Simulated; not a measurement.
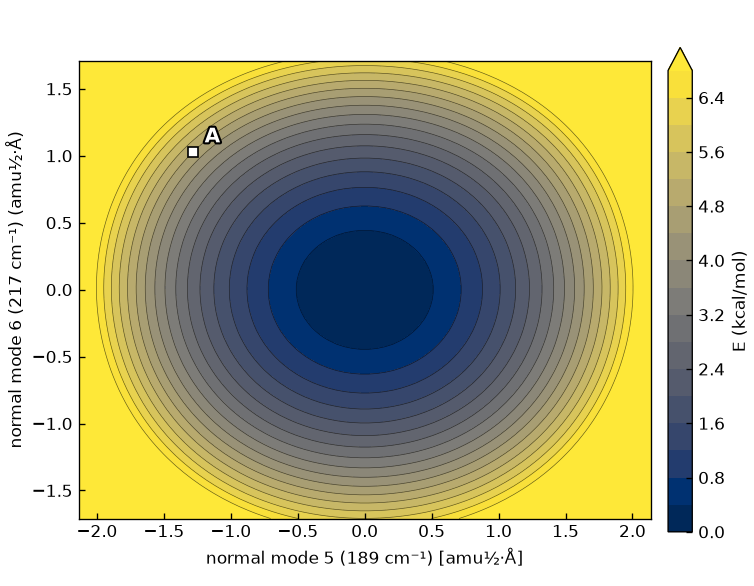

AlCl2(SMe) (CH₃AlCl₂S). First axis: normal mode 5 (189 cm⁻¹). Second axis: normal mode 6 (217 cm⁻¹). Nothing is relaxed (straight displacements along the two mass-weighted modes). Grid: 11 × 11 points. Points are written as (first, second). All energies are given in kcal/mol relative to the lowest grid point. Level of theory: RKS B3LYP-D4/def2-SVP.

Drawn: filled contours, one colour for all values above the top of the scale, the point A. Between grid points the surface is interpolated.

**Which way does the force act at A, and how strong is it?**

A, at (−1.28 amu½·Å, 1.026 amu½·Å), is not a stationary point. The computed force is 4.3 kcal/mol for each amu½·Å towards larger values of normal mode 5 (189 cm⁻¹) and 4.4 kcal/mol for each amu½·Å towards smaller values of normal mode 6 (217 cm⁻¹).

Timing: the run behind this (8 atoms in its input) took 14 min on one thread of Arm Neoverse V1. The host was shared, and the program was a development build.
